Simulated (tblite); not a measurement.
Run report: C$_{4}$H$_{11}$BCl$_{2}$Si$_{2}$, geometry relaxation (part 1 of 2)

C$_{4}$H$_{11}$BCl$_{2}$Si$_{2}$, computed with GFN2-xTB geometry optimisation, gas phase (tblite 0.8.0).

It belongs to a series of runs on one base structure; here: H on C replaced by isopropenyl.

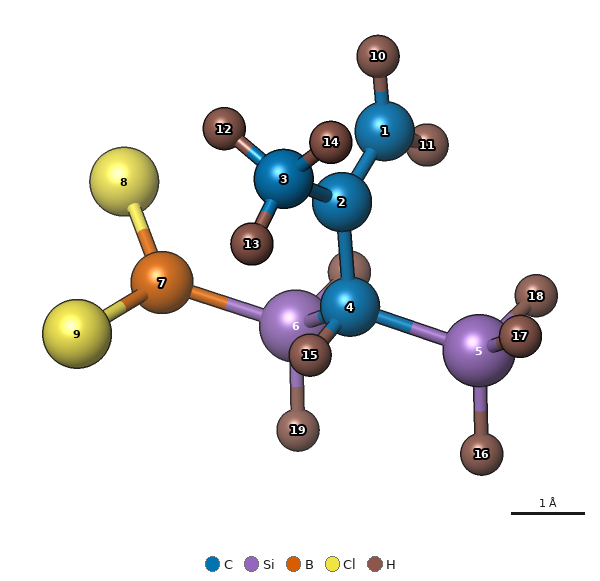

The structure as given in the input (ball-and-stick view, seen at an oblique angle; atoms are numbered from 1 in the order of the input). Bond lengths as drawn: B–Cl 1.84 Å, B–Si 1.94 Å, C–C 1.33 to 1.52 Å, C–H 1.09 to 1.11 Å, C–Si 1.88 to 1.89 Å and H–Si 1.46 to 1.48 Å.

The input:
```
{"job": {"kind": "relax", "xc": "GFN2-xTB", "basis": "xTB"}, "charge": 0, "multiplicity": 1}
C     -1.290300     0.105900    -1.397700
C     -0.020600     0.021800    -1.014400
C      1.067800     0.537200    -1.918200
C      0.360500    -0.574800     0.330200
Si    -0.168000    -2.379900     0.483500
Si    -0.356000     0.404600     1.765700
B      0.218900     2.256400     1.614300
Cl    -1.028400     3.585100     1.373400
Cl     2.019400     2.650100     1.532800
H     -1.561000     0.544200    -2.352700
H     -2.108900    -0.249300    -0.766700
H      0.891600     1.620000    -2.108300
H      2.064900     0.416000    -1.472600
H      1.031200    -0.007000    -2.890200
H      1.460100    -0.561400     0.469300
H      0.311400    -2.930500     1.762900
H      0.415200    -3.138400    -0.634600
H     -1.634300    -2.483300     0.428100
H      0.136100    -0.149100     3.044300
H     -1.814600     0.342900     1.747700
```

The first line tells a small driver script what to run in tblite; the rest is the geometry in Å.

Run as:
```bash
OMP_NUM_THREADS=1 python <driver script> task.json out
```

Log:
```
step      E/eV     max force
  0    -761.01808    1.963
  1    -761.19644    1.454
  2    -761.32983    0.718
  3    -761.34778    0.468
  4    -761.36437    0.326
  5    -761.37578    0.327
  6    -761.38218    0.298
  7    -761.38872    0.178
  8    -761.39279    0.147
  9    -761.39655    0.202
 10    -761.39894    0.200
 11    -761.40059    0.138
 12    -761.40207    0.116
 13    -761.40356    0.144
 14    -761.40491    0.120
 15    -761.40591    0.070
 16    -761.40654    0.063
 17    -761.40715    0.089
 18    -761.40791    0.106
 19    -761.40869    0.092
 20    -761.40947    0.078
 21    -761.41037    0.117
 22    -761.41149    0.154
 23    -761.41260    0.133
 24    -761.41337    0.064
 25    -761.41377    0.055
 26    -761.41402    0.046
 27    -761.41428    0.055
 28    -761.41454    0.037
 29    -761.41478    0.046
 30    -761.41504    0.047
 31    -761.41530    0.055
 32    -761.41551    0.045
 33    -761.41565    0.023
 34    -761.41577    0.029
 35    -761.41595    0.042
 36    -761.41620    0.052
 37    -761.41649    0.045
 38    -761.41673    0.037
 39    -761.41693    0.045
 40    -761.41713    0.053
 41    -761.41736    0.048
 42    -761.41757    0.036
 43    -761.41774    0.033
 44    -761.41789    0.037
 45    -761.41805    0.038
 46    -761.41823    0.030
 47    -761.41845    0.035
 48    -761.41871    0.038
 49    -761.41898    0.039
 50    -761.41922    0.032
 51    -761.41942    0.032
 52    -761.41961    0.032
 53    -761.41981    0.037
 54    -761.42002    0.031
 55    -761.42022    0.031
 56    -761.42036    0.025
 57    -761.42047    0.020
 58    -761.42056    0.021
 59    -761.42066    0.029
 60    -761.42081    0.033
 61    -761.42101    0.040
 62    -761.42123    0.041
 63    -761.42140    0.024
 64    -761.42154    0.023
 65    -761.42169    0.031
 66    -761.42193    0.055
 67    -761.42224    0.060
 68    -761.42255    0.044
 69    -761.42283    0.044
 70    -761.42316    0.045
 71    -761.42364    0.079
 72    -761.42424    0.084
 73    -761.42474    0.049
 74    -761.42504    0.034
 75    -761.42525    0.034
 76    -761.42554    0.057
 77    -761.42595    0.065
 78    -761.42640    0.072
 79    -761.42677    0.078
 80    -761.42717    0.066
 81    -761.42770    0.067
 82    -761.42864    0.063
 83    -761.42932    0.063
 84    -761.43025    0.069
 85    -761.43129    0.087
 86    -761.43261    0.110
 87    -761.43358    0.166
 88    -761.43490    0.141
 89    -761.43664    0.098
 90    -761.43847    0.090
 91    -761.44408    0.185
 92    -761.44716    0.145
 93    -761.44977    0.199
 94    -761.45099    0.131
 95    -761.45350    0.126
 96    -761.45665    0.204
 97    -761.46003    0.199
 98    -761.46394    0.176
 99    -761.46723    0.118
100    -761.46872    0.230
101    -761.47082    0.102
102    -761.47213    0.085
103    -761.47524    0.125
104    -761.47664    0.127
105    -761.47806    0.123
106    -761.47916    0.099
107    -761.48047    0.108
108    -761.48173    0.076
109    -761.48259    0.104
110    -761.48326    0.072
111    -761.48376    0.057
112    -761.48435    0.063
113    -761.48484    0.063
114    -761.48573    0.067
115    -761.48630    0.053
116    -761.48665    0.040
117    -761.48690    0.040
118    -761.48714    0.035
119    -761.48738    0.036
120    -761.48761    0.033
121    -761.48782    0.028
122    -761.48797    0.023
123    -761.48810    0.019
124    -761.48819    0.022
125    -761.48829    0.021
126    -761.48840    0.021
127    -761.48850    0.022
128    -761.48858    0.018
129    -761.48865    0.017
130    -761.48874    0.021
131    -761.48886    0.025
132    -761.48899    0.036
133    -761.48915    0.041
134    -761.48936    0.038
135    -761.48966    0.042
136    -761.49004    0.049
137    -761.49043    0.048
138    -761.49077    0.053
139    -761.49111    0.046
140    -761.49154    0.051
141    -761.49208    0.066
142    -761.49254    0.054
143    -761.49281    0.034
144    -761.49298    0.028
145    -761.49315    0.036
146    -761.49335    0.041
147    -761.49352    0.030
148    -761.49364    0.022
149    -761.49370    0.024
150    -761.49378    0.026
151    -761.49386    0.020
152    -761.49392    0.023
153    -761.49398    0.020
154    -761.49404    0.020
155    -761.49411    0.026
156    -761.49419    0.023
157    -761.49426    0.015
158    -761.49430    0.013
159    -761.49434    0.014
160    -761.49438    0.018
161    -761.49442    0.018
162    -761.49446    0.013
163    -761.49449    0.012
164    -761.49453    0.013
165    -761.49458    0.018
166    -761.49464    0.021
167    -761.49470    0.021
168    -761.49475    0.016
169    -761.49478    0.010
170    -761.49479    0.009
```

Trajectory as extended XYZ (Å, eV, eV/Å), 11 of the 171 frames kept, from step=0 to step=170:
```
20
Properties=species:S:1:pos:R:3:forces:R:3 step=0 energy=-761.01808
C    -1.2903    0.1059   -1.3977   -0.2950  -0.0590   0.1790
C    -0.0206    0.0218   -1.0144    0.0460  -0.2020   0.4460
C     1.0678    0.5372   -1.9182    0.0200   0.1760  -0.3070
C     0.3605   -0.5748    0.3302    0.5530   0.0640  -0.7010
Si   -0.1680   -2.3799    0.4835   -0.2130  -0.6400  -0.0960
Si   -0.3560    0.4046    1.7657   -0.1730   0.3870   0.6540
B     0.2189    2.2564    1.6143    0.5840   1.8150  -0.4670
Cl   -1.0284    3.5851    1.3734    1.5030  -1.1410   0.2310
Cl    2.0194    2.6501    1.5328   -1.8870  -0.1110   0.0670
H    -1.5610    0.5442   -2.3527    0.0310  -0.1490   0.2560
H    -2.1089   -0.2493   -0.7667    0.4080   0.1930  -0.3690
H     0.8916    1.6200   -2.1083    0.2270  -0.7120   0.0100
H     2.0649    0.4160   -1.4726   -0.3640   0.0390  -0.2080
H     1.0312   -0.0070   -2.8902    0.1210   0.4640   0.6450
H     1.4601   -0.5614    0.4693   -0.3980   0.1040  -0.2610
H     0.3114   -2.9305    1.7629   -0.0380   0.0800  -0.1670
H     0.4152   -3.1384   -0.6346   -0.0400   0.0460   0.0860
H    -1.6343   -2.4833    0.4281    0.1830  -0.0330   0.0170
H     0.1361   -0.1491    3.0443   -0.0960  -0.1510  -0.0990
H    -1.8146    0.3429    1.7477   -0.1740  -0.1710   0.0830
20
Properties=species:S:1:pos:R:3:forces:R:3 step=17 energy=-761.40715
C    -1.2996    0.1079   -1.3844   -0.0030   0.0010   0.0100
C    -0.0346    0.0150   -0.9921   -0.0180   0.0200  -0.0070
C     1.0633    0.5282   -1.8860    0.0080  -0.0080   0.0210
C     0.3475   -0.5803    0.3281   -0.0200  -0.0340  -0.0280
Si   -0.1682   -2.4167    0.4502   -0.0040   0.0060   0.0030
Si   -0.3630    0.4493    1.7822    0.0260   0.0220  -0.0620
B     0.2331    2.3353    1.5705   -0.0050  -0.0200  -0.0010
Cl   -0.8773    3.6325    1.3615    0.0080  -0.0070  -0.0110
Cl    1.9066    2.7440    1.5230   -0.0160  -0.0070  -0.0040
H    -1.5669    0.5370   -2.3353    0.0070   0.0000   0.0050
H    -2.1099   -0.2456   -0.7732   -0.0230  -0.0030   0.0090
H     0.9207    1.5890   -2.0926   -0.0020  -0.0090   0.0020
H     2.0451    0.3992   -1.4382    0.0130  -0.0120   0.0220
H     1.0497    0.0019   -2.8398    0.0110   0.0050   0.0050
H     1.4371   -0.5506    0.4246   -0.0180   0.0070   0.0160
H     0.3276   -2.9425    1.7233    0.0200  -0.0180  -0.0220
H     0.4171   -3.1691   -0.6631    0.0040   0.0320  -0.0020
H    -1.6238   -2.5354    0.4122    0.0020  -0.0230  -0.0160
H     0.1118   -0.1881    3.0173    0.0630   0.0140   0.0620
H    -1.8214    0.2997    1.8088   -0.0520   0.0340  -0.0020
20
Properties=species:S:1:pos:R:3:forces:R:3 step=34 energy=-761.41577
C    -1.3153    0.1153   -1.3802    0.0160  -0.0050   0.0030
C    -0.0534    0.0116   -0.9808   -0.0030   0.0200   0.0210
C     1.0654    0.5164   -1.8519   -0.0110  -0.0030  -0.0070
C     0.3159   -0.5905    0.3394    0.0070  -0.0050   0.0100
Si   -0.1676   -2.4356    0.4234   -0.0070  -0.0010   0.0120
Si   -0.3693    0.4654    1.7849    0.0090   0.0060  -0.0080
B     0.2318    2.3452    1.5366   -0.0050  -0.0040   0.0050
Cl   -0.8698    3.6477    1.3176    0.0030  -0.0010  -0.0200
Cl    1.9072    2.7444    1.5038   -0.0020   0.0000  -0.0160
H    -1.5731    0.5492   -2.3316   -0.0020   0.0000   0.0090
H    -2.1314   -0.2369   -0.7741    0.0040   0.0070  -0.0090
H     0.9339    1.5773   -2.0640    0.0060  -0.0050  -0.0020
H     2.0362    0.3795   -1.3806   -0.0170   0.0080  -0.0080
H     1.0689   -0.0125   -2.8041    0.0140   0.0030  -0.0120
H     1.4052   -0.5614    0.4416    0.0020   0.0070   0.0120
H     0.3593   -2.9885    1.6714    0.0140  -0.0140   0.0000
H     0.4369   -3.1264   -0.7196   -0.0090   0.0090   0.0000
H    -1.6178   -2.6033    0.3893   -0.0100   0.0040  -0.0150
H     0.1620   -0.1245    3.0238    0.0000  -0.0150   0.0220
H    -1.8301    0.3384    1.8525   -0.0080  -0.0110   0.0030
20
Properties=species:S:1:pos:R:3:forces:R:3 step=51 energy=-761.41942
C    -1.3094    0.1333   -1.3544    0.0010  -0.0090   0.0090
C    -0.0501    0.0262   -0.9481    0.0070  -0.0190  -0.0140
C     1.0692    0.5189   -1.8260   -0.0070  -0.0040   0.0060
C     0.3136   -0.5865    0.3699    0.0050   0.0110  -0.0130
Si   -0.1689   -2.4345    0.4043    0.0070   0.0200   0.0010
Si   -0.3758    0.4605    1.8209    0.0010  -0.0130  -0.0100
B     0.2221    2.3311    1.5049   -0.0190  -0.0020  -0.0260
Cl   -0.8747    3.6192    1.1918   -0.0020  -0.0080  -0.0010
Cl    1.8980    2.7195    1.4237    0.0120   0.0040   0.0070
H    -1.5600    0.5626   -2.3103   -0.0020   0.0090   0.0290
H    -2.1296   -0.2144   -0.7519   -0.0080   0.0130  -0.0020
H     0.9302    1.5752   -2.0559    0.0220  -0.0120  -0.0200
H     2.0411    0.3956   -1.3537   -0.0180   0.0100   0.0140
H     1.0766   -0.0295   -2.7677    0.0080   0.0230   0.0000
H     1.4021   -0.5512    0.4791    0.0040  -0.0170   0.0010
H     0.3800   -3.0415    1.6168   -0.0010   0.0020   0.0130
H     0.4201   -3.0785   -0.7733   -0.0040  -0.0040  -0.0090
H    -1.6202   -2.5962    0.3731    0.0000   0.0000   0.0060
H     0.1658   -0.1194    3.0605   -0.0030  -0.0020   0.0010
H    -1.8353    0.3202    1.8933   -0.0030  -0.0020   0.0080
20
Properties=species:S:1:pos:R:3:forces:R:3 step=68 energy=-761.42255
C    -1.3024    0.1776   -1.3144   -0.0290  -0.0010  -0.0060
C    -0.0393    0.0361   -0.9324   -0.0010   0.0290   0.0070
C     1.0854    0.5265   -1.8037   -0.0160   0.0110   0.0010
C     0.3208   -0.6007    0.3750   -0.0060   0.0130   0.0040
Si   -0.1759   -2.4429    0.3923    0.0090   0.0070  -0.0100
Si   -0.3766    0.4410    1.8272    0.0000  -0.0240   0.0290
B     0.1977    2.3052    1.4473   -0.0130   0.0070  -0.0170
Cl   -0.9053    3.5624    1.0450    0.0010  -0.0080   0.0040
Cl    1.8721    2.7029    1.3686    0.0080   0.0150   0.0100
H    -1.5727    0.6376   -2.2496    0.0410   0.0050  -0.0140
H    -2.1162   -0.1716   -0.7043   -0.0180  -0.0010   0.0110
H     0.9320    1.5710   -2.0716   -0.0070   0.0140  -0.0140
H     2.0480    0.4411   -1.3040   -0.0150  -0.0070  -0.0150
H     1.1245   -0.0468   -2.7296    0.0200  -0.0150   0.0140
H     1.4088   -0.5719    0.4848    0.0100  -0.0210   0.0210
H     0.3954   -3.0658    1.5870   -0.0090  -0.0060  -0.0040
H     0.3835   -3.0660   -0.8114   -0.0110  -0.0170   0.0090
H    -1.6296   -2.5898    0.3913    0.0100  -0.0070   0.0020
H     0.1780   -0.1128    3.0737    0.0120   0.0030  -0.0210
H    -1.8333    0.2775    1.9258    0.0140   0.0030  -0.0120
```

Run time: the GFN2-xTB geometry optimisation behind this (20 atoms in its input) needed 6 s of wall time on one thread of Intel Xeon at 2.5 GHz, with a peak memory of 0.18 GiB. The host was shared, so the time is rough.
